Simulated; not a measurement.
# SiC/AlN/NbN: a contact from a semiconductor to a metal, part 3 of 6

Aim: where the metal's Fermi level sits in the semiconductor's gap in SiC/AlN/NbN, and what the stack passes. The semiconductor is SiC zinc blende(111), undoped, with its far face capped by hydrogen, and the metal is NbN rock salt(111), with AlN wurtzite(0001) between them (whole bilayers). After relaxation the nearest pair at the metal is N–Al at 1.86 Å, along the normal. The common net has a side of 3.097 Å, which strains the semiconductor by +0.0 %, the layer between by -1.1 % and the metal by -0.9 %, against typed lattice constants near PBE's. The first steps treat the bulk crystals alone.

PBE DFT, plane waves, PAW files (the session's first sound run).

So far. Step 2 (The strained electrode, electrode SiC zinc blende(111)): Little changed from the start: no atom moved by 0.005 Å and no cell edge by 0.1 %.

### 4. Relaxation

System of this step: SiC/AlN/NbN. The cell holds 20 atoms: 3 C, 3 Si, 7 N, 4 Al, 2 Nb and 1 H. Its edges and angles: a = 3.097 Å, b = 3.097 Å, c = 38.849 Å, α = 90.0°, β = 90.0°, γ = 120.0°. Vacuum lies along c.

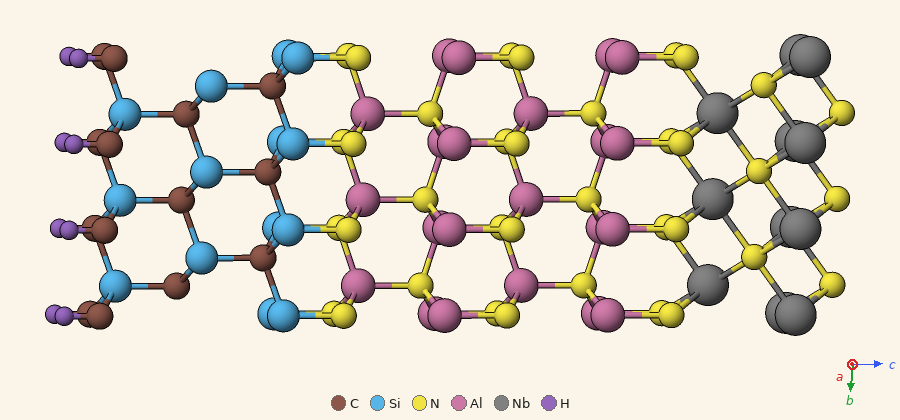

The cell of this step (carbon brown, silicon blue, nitrogen yellow, aluminium pink, niobium grey, hydrogen purple). 1×3×1 cells are drawn. Some periodic images of atoms are drawn too.

The bonds at the contact set its dipole, and with it the barrier heights, so the interface is relaxed first in a short slab. The dipole correction removes the field between the unlike outer faces.

Contents of input.yaml:

```yaml
crystal:
  lattice:
    - [3.097, 0.0, 0.0]
    - [-1.5485, 2.6820806755, 0.0]
    - [0.0, 0.0, 38.8485096684]
  atoms:
    - { symbol: C, position: [0.0, 0.0, 0.2059281056] }
    - { symbol: Si, position: [0.33333333, 0.66666667, 0.2222020063] }
    - { symbol: C, position: [0.33333333, 0.66666667, 0.2710237087] }
    - { symbol: Si, position: [0.66666667, 0.33333333, 0.2872976094] }
    - { symbol: C, position: [0.66666667, 0.33333333, 0.3361193118] }
    - { symbol: Si, position: [0.0, 0.0, 0.3523932125] }
    - { symbol: "N", position: [0.0, 0.0, 0.4005289072] }
    - { symbol: Al, position: [0.33333333, 0.66666667, 0.4158893866] }
    - { symbol: "N", position: [0.33333333, 0.66666667, 0.4656156841] }
    - { symbol: Al, position: [0.0, 0.0, 0.4809761635] }
    - { symbol: "N", position: [0.0, 0.0, 0.530702461] }
    - { symbol: Al, position: [0.33333333, 0.66666667, 0.5460629403] }
    - { symbol: "N", position: [0.33333333, 0.66666667, 0.5957892379] }
    - { symbol: Al, position: [0.0, 0.0, 0.6111497172] }
    - { symbol: "N", position: [0.0, 0.0, 0.6618595132] }
    - { symbol: Nb, position: [0.33333333, 0.66666667, 0.6949126085] }
    - { symbol: "N", position: [0.66666667, 0.33333333, 0.7279657038] }
    - { symbol: Nb, position: [0.0, 0.0, 0.7610187991] }
    - { symbol: "N", position: [0.33333333, 0.66666667, 0.7940718944] }
    - { symbol: H, position: [0.0, 0.0, 0.177612991] }
kpoints:
  mp_grid: { grid: [8, 8, 1] }
scf:
  occupations: { method: fermi_dirac, width: 0.1 }
  max_iter: 150
hamiltonian:
  xc: pbe
efield:
  axis: 3
  dipole_correction: true
relax:
  f_tol: 0.04
  max_steps: 60
output:
  forces: true
```

Run with:

```sh
$ dft run input.yaml --threads 4 --pin off --max-ram 16384MiB --backend cpu --events-out ev --progress --plain --runs-dir out
```

Numbers of over 12 decimals in the logs are rounded to 6 here.

The program printed:

```text
[...]
Crystal: 20 atoms, lattice volume = 322.691 Å³
Basis set: ecut = 420 eV, 6297 PW (Γ), exchange–correlation on 48×48×540 points (8 copies of the dense FFT grid, shifted against one another)
Bands: 69, of which v1, the nominal top of the filled ones, is band 49 counted from 1 (48 counted from 0)
Symmetry: 6 space group operations
[...]
k-points: 10 of 64 (time reversal used)
[...]
SCF iter   1: F=—  HF=-16634.030471 eV  |F-HF|=—  |Δ(HF+E_count)|=         —  Δρ=7.15e-3  dr2=5.94e0  ethr=1.77e-3  p=-0.201 e·Å  D=-1.13e-1 V/Å  ΔV_dip=4.37 eV  dr2_dipole=4.41e0  V_vac-E_F(+/−)=6.89/2.53 eV  ⟨swp⟩=9.3  Hψ=3923  notcnv=0  defer=29
efield: sawtooth ramp at fractional position 0.9358 (placed from the atoms, in the widest stretch of the axis that holds none; the zero of the levels goes with the place), width 0.1000; the density the first Hamiltonian is built on has a dipole p = -0.201 e·Å; the dipole correction subtracts the counter field D = -1.13e-1 V/Å, which shifts the + side's vacuum level by +4.37 eV against the − side's; the planar-averaged density in the ramp window peaks in size at 6.8e-5 e/Å³
[...]
SCF iter   2: F=—  HF=-16634.266509 eV  |F-HF|=—  |Δ(HF+E_count)|=   2.36e-1  Δρ=1.06e-2  dr2=1.75e1  ethr=1.77e-3  p=-0.192 e·Å  D=-1.08e-1 V/Å  ΔV_dip=4.18 eV  dr2_dipole=8.16e0  V_vac-E_F(+/−)=7.80/3.62 eV  ⟨swp⟩=4.2  Hψ=1261  notcnv=0  defer=68  recentre
[...]
SCF iter   8: F=-16633.819969 eV  HF=-16633.819992 eV  |F-HF|=2.27e-5  |Δ(HF+E_count)|=   2.05e-5  Δρ=5.53e-5  dr2=2.67e-5  ethr=4.08e-8  p=-0.240 e·Å  D=-1.35e-1 V/Å  ΔV_dip=5.23 eV  dr2_dipole=4.39e-6  V_vac-E_F(+/−)=7.43/2.19 eV  ⟨swp⟩=4.9  Hψ=2808  notcnv=0
SCF 1 converged in 8 iterations: F = -16633.819969 eV  dr2 = 2.67e-5
[...]
relax step   1: F+E_penalty+E_count = -16633.81996882 eV  Δ(F+E_penalty+E_count) = +0.000e0 eV  max|allowed force component| = 4.830e0 eV/Å  Δτ_max = 0.0000 Å  (8 SCF iters, dr2 threshold 4.00e-5 eV, accepted)
[...]
SCF iter   1: F=—  HF=-16635.132548 eV  |F-HF|=—  |Δ(HF+E_count)|=         —  Δρ=1.32e-2  dr2=1.22e0  ethr=1.24e-3  p=-0.240 e·Å  D=-1.35e-1 V/Å  ΔV_dip=5.23 eV  dr2_dipole=5.95e-1  V_vac-E_F(+/−)=7.31/2.07 eV  ⟨swp⟩=2.1  Hψ=2748  notcnv=0  defer=47
efield: sawtooth ramp at fractional position 0.9358 (handed on by an earlier solve), width 0.1000; the density the first Hamiltonian is built on has a dipole p = -0.240 e·Å; the dipole correction subtracts the counter field D = -1.35e-1 V/Å, which shifts the + side's vacuum level by +5.23 eV against the − side's; the planar-averaged density in the ramp window peaks in size at 2.2e-6 e/Å³
[...]
SCF iter   2: F=—  HF=-16635.129586 eV  |F-HF|=—  |Δ(HF+E_count)|=   2.96e-3  Δρ=1.34e-2  dr2=8.89e-1  ethr=1.24e-3  p=-0.151 e·Å  D=-8.48e-2 V/Å  ΔV_dip=3.29 eV  dr2_dipole=8.01e-2  V_vac-E_F(+/−)=4.96/1.66 eV  ⟨swp⟩=3.7  Hψ=1538  notcnv=0  defer=48
[...]
SCF iter   6: F=-16634.945833 eV  HF=-16634.945837 eV  |F-HF|=3.43e-6  |Δ(HF+E_count)|=   8.37e-6  Δρ=4.72e-5  dr2=1.03e-5  ethr=1.02e-7  p=-0.184 e·Å  D=-1.03e-1 V/Å  ΔV_dip=4.00 eV  dr2_dipole=4.63e-7  V_vac-E_F(+/−)=6.03/2.03 eV  ⟨swp⟩=3.3  Hψ=2835  notcnv=0
SCF 2 converged in 6 iterations: F = -16634.945833 eV  dr2 = 1.03e-5
relax step   2: F+E_penalty+E_count = -16634.94583331 eV  Δ(F+E_penalty+E_count) = -1.126e0 eV  max|allowed force component| = 1.320e0 eV/Å  Δτ_max = 0.1945 Å  (6 SCF iters, dr2 threshold 1.00e-4 eV, accepted)
[...]
SCF iter   6: F=-16635.098778 eV  HF=-16635.098788 eV  |F-HF|=1.02e-5  |Δ(HF+E_count)|=   2.10e-5  Δρ=5.56e-5  dr2=1.25e-5  ethr=1.02e-7  p=-0.170 e·Å  D=-9.53e-2 V/Å  ΔV_dip=3.70 eV  dr2_dipole=4.35e-6  V_vac-E_F(+/−)=5.64/1.94 eV  ⟨swp⟩=3.4  Hψ=2730  notcnv=0
SCF 3 converged in 6 iterations: F = -16635.098778 eV  dr2 = 1.25e-5
[...]
relax step   3: F+E_penalty+E_count = -16635.09877778 eV  Δ(F+E_penalty+E_count) = -1.529e-1 eV  max|allowed force component| = 4.885e-1 eV/Å  Δτ_max = 0.1948 Å  (6 SCF iters, dr2 threshold 1.00e-4 eV, accepted)
[...]
relax step   4: F+E_penalty+E_count = -16635.11764076 eV  Δ(F+E_penalty+E_count) = -1.886e-2 eV  max|allowed force component| = 8.931e-1 eV/Å  Δτ_max = 0.1065 Å  (6 SCF iters, dr2 threshold 1.78e-5 eV, accepted)
[...]
relax step   5: F+E_penalty+E_count = -16635.13495588 eV  Δ(F+E_penalty+E_count) = -1.732e-2 eV  max|allowed force component| = 9.495e-2 eV/Å  Δτ_max = 0.0366 Å  (5 SCF iters, dr2 threshold 1.00e-4 eV, accepted)
SCF iter   1: F=—  HF=-16635.135331 eV  |F-HF|=—  |Δ(HF+E_count)|=         —  Δρ=3.05e-4  dr2=9.59e-4  ethr=1.77e-5  p=-0.172 e·Å  D=-9.62e-2 V/Å  ΔV_dip=3.74 eV  dr2_dipole=9.18e-5  V_vac-E_F(+/−)=5.68/1.95 eV  ⟨swp⟩=2.5  Hψ=1153  notcnv=0  defer=55
[...]
SCF iter   6: F=-16635.135323 eV  HF=-16635.135323 eV  |F-HF|=5.09e-11  |Δ(HF+E_count)|=   3.03e-8  Δρ=2.64e-6  dr2=2.62e-8  ethr=1.02e-10  p=-0.172 e·Å  D=-9.62e-2 V/Å  ΔV_dip=3.74 eV  dr2_dipole=3.74e-10  V_vac-E_F(+/−)=5.68/1.94 eV  ⟨swp⟩=5.0  Hψ=2530  notcnv=0
SCF 6 converged in 6 iterations: F = -16635.135323 eV  dr2 = 2.62e-8
relax step   6: F+E_penalty+E_count = -16635.13532293 eV  Δ(F+E_penalty+E_count) = -3.670e-4 eV  max|allowed force component| = 6.682e-3 eV/Å  Δτ_max = 0.0028 Å  (6 SCF iters, accepted)
SCF converged after 6 iterations
Free energy (F): -16635.135323 eV
[...]
Internal energy: -16635.077971 eV  (E = F + TS)
E sigma→0 (E₀):  -16635.106647 eV
Entropy (-TS):   -0.057351 eV (-2.868 meV/atom)
Fermi energy:    6.336374 eV
Dipole field:    D = -0.096184 V/Å  (p = -0.171526 e·Å, saw-weighted, corrected)
Work function:   Φ+ = 5.6810 eV   Φ− = 1.9443 eV
Levels:          The Fermi level and band energies are counted from a zero that moves with the ramp; work functions are not
[...]
--- Forces (eV/Å), atoms counted from 1 ---
  atom   1  C     -0.00000000     0.00000000    -0.00064809
  atom   2  Si     0.00000000    -0.00000000     0.00149482
  atom   3  C     -0.00000000     0.00000000    -0.00126374
  atom   4  Si     0.00000000    -0.00000000     0.00514600
  atom   5  C     -0.00000000     0.00000000    -0.00362543
  atom   6  Si     0.00000000    -0.00000000     0.00177853
  atom   7  N     -0.00000000     0.00000000    -0.00138938
  atom   8  Al     0.00000000    -0.00000000    -0.00445599
  atom   9  N      0.00000000     0.00000000     0.00186091
  atom  10  Al    -0.00000000     0.00000000    -0.00069559
  atom  11  N      0.00000000    -0.00000000     0.00241138
  atom  12  Al     0.00000000    -0.00000000     0.00324683
  atom  13  N      0.00000000    -0.00000000     0.00202966
  atom  14  Al    -0.00000000     0.00000000    -0.00667925
  atom  15  N      0.00000000    -0.00000000     0.00308286
  atom  16  Nb     0.00000000    -0.00000000    -0.00475578
  atom  17  N     -0.00000000     0.00000000     0.00163554
  atom  18  Nb    -0.00000000     0.00000000     0.00277692
  atom  19  N     -0.00000000     0.00000000    -0.00228314
  atom  20  H      0.00000000    -0.00000000     0.00038146
  max |Σ_I F_I| component: 4.85e-5 eV/Å
--- Relaxed structure (6 steps of the walk, 6 accepted, 0 SCFs on fresh bases) ---
  F+E_penalty+E_count = -16635.13532293 eV   max|allowed force component| = 6.682e-3 eV/Å
  atoms:
    - { symbol: C, position: [-8.191470240465973e-17, 5.134781482687495e-17, 0.208841] }
    - { symbol: Si, position: [0.333333, 0.666667, 0.224128] }
    - { symbol: C, position: [0.333333, 0.666667, 0.273002] }
    - { symbol: Si, position: [0.666667, 0.333333, 0.288853] }
    - { symbol: C, position: [0.666667, 0.333333, 0.338134] }
    - { symbol: Si, position: [-8.295792826351185e-17, 5.134781482687495e-17, 0.353058] }
    - { symbol: N, position: [-8.356764873238655e-17, 5.134781482687495e-17, 0.399881] }
    - { symbol: Al, position: [0.333333, 0.666667, 0.417000] }
    - { symbol: N, position: [0.333333, 0.666667, 0.465248] }
    - { symbol: Al, position: [-8.259198805177348e-17, 5.1347814826874944e-17, 0.482430] }
    - { symbol: N, position: [-8.327716517442694e-17, 5.1347814826874944e-17, 0.530680] }
    - { symbol: Al, position: [0.333333, 0.666667, 0.547847] }
    - { symbol: N, position: [0.333333, 0.666667, 0.596123] }
    - { symbol: Al, position: [-8.231309533424831e-17, 5.134781482687493e-17, 0.613204] }
    - { symbol: N, position: [-8.358191512136876e-17, 5.134781482687493e-17, 0.661181] }
    - { symbol: Nb, position: [0.333333, 0.666667, 0.691111] }
    - { symbol: N, position: [0.666667, 0.333333, 0.724634] }
    - { symbol: Nb, position: [-8.37727980057684e-17, 5.1347814826874913e-17, 0.759929] }
    - { symbol: N, position: [0.333333, 0.666667, 0.783467] }
    - { symbol: H, position: [-8.198640453485949e-17, 5.134781482687495e-17, 0.180371] }
```

It took 32 s on 4 threads of Arm Neoverse V1, shared host; peak memory 0.88 GiB.

Relaxation path:

| step | energy less that of the first step (eV) | largest force component (eV/Å) |
| --- | --- | --- |
| 1 | 0.0000 | 4.8300 |
| 2 | -1.1259 | 1.3197 |
| 3 | -1.2788 | 0.4885 |
| 4 | -1.2977 | 0.8931 |
| 5 | -1.3150 | 0.0949 |
| 6 | -1.3154 | 0.0067 |

The run keeps the 6 symmetry operations that it works with, so distortions that break them were not tested.

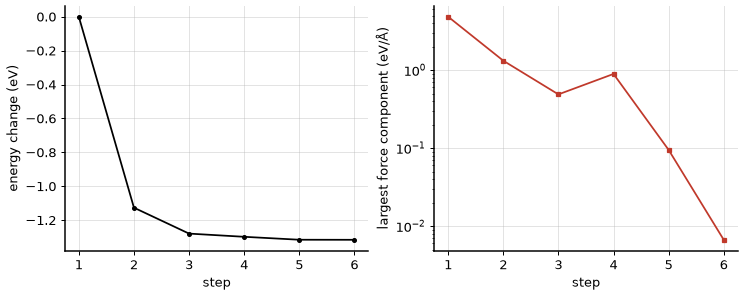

Energy and largest force along the relaxation.

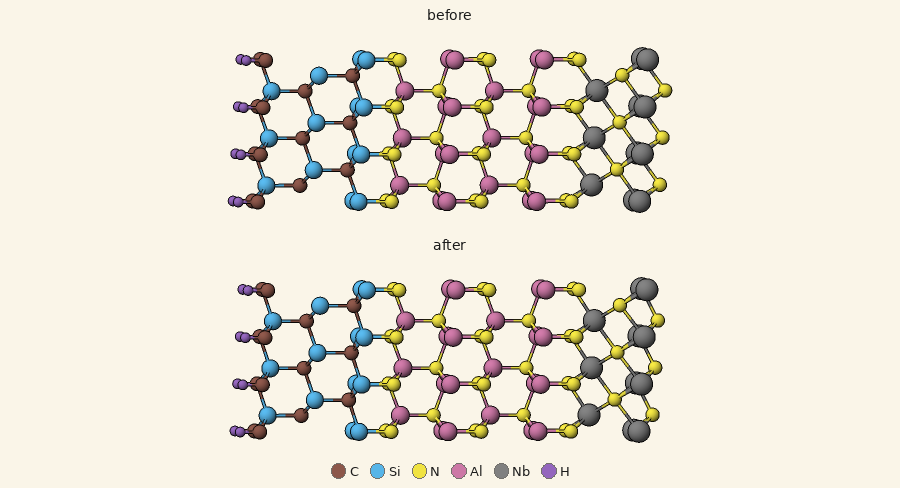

Before and after, at one scale.

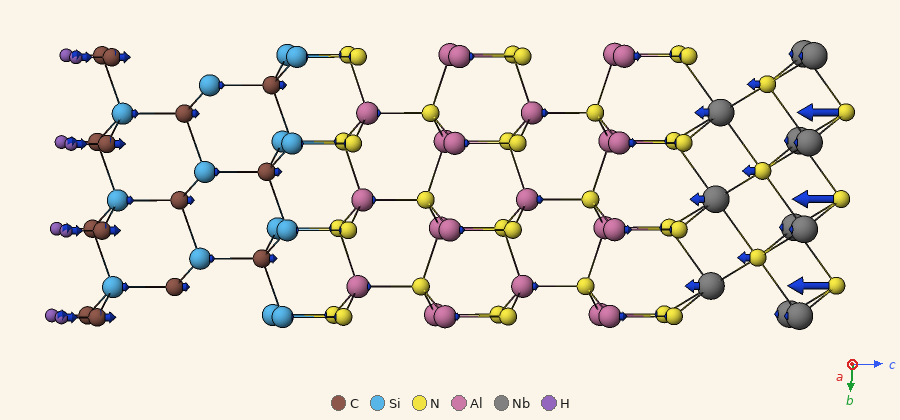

Displacements in the relaxation, exaggerated; the longest in the cell stands for 0.41 Å. 1×3×1 cells are drawn. Some periodic images of atoms are drawn too.

The atoms that moved most (Å):

| atom | dx | dy | dz | length |
| --- | --- | --- | --- | --- |
| N19 | 0.000 | 0.000 | -0.412 | 0.412 |
| Nb16 | 0.000 | 0.000 | -0.148 | 0.148 |
| N17 | 0.000 | 0.000 | -0.129 | 0.129 |
| C1 | 0.000 | 0.000 | 0.113 | 0.113 |
| H20 | 0.000 | 0.000 | 0.107 | 0.107 |
| Al14 | 0.000 | 0.000 | 0.080 | 0.080 |
| C5 | 0.000 | 0.000 | 0.078 | 0.078 |
| C3 | 0.000 | 0.000 | 0.077 | 0.077 |

This step gave:

```
free energy               : -16635.1353 eV
Fermi energy              : 6.336 eV
work function, upper face : 5.681 eV
work function, lower face : 1.944 eV
dipole moment             : -0.1715 e·Å
dipole field              : -0.09618 V/Å
```

The largest force component on a free atom ends at 0.0067 eV/Å. The work functions of the outer faces are 1.94 and 5.68 eV.

[end of part 3 of 6]

[Logs are printed without paths, hosts, clocks, repeated set-up lines and the standing remarks that a program may print on its own settings, such as how far it seeks lower states.]

[Hosts, paths, dates, database ids (printed as entryN), source tags and the programs' standing remarks are cut or masked in the printed files.]
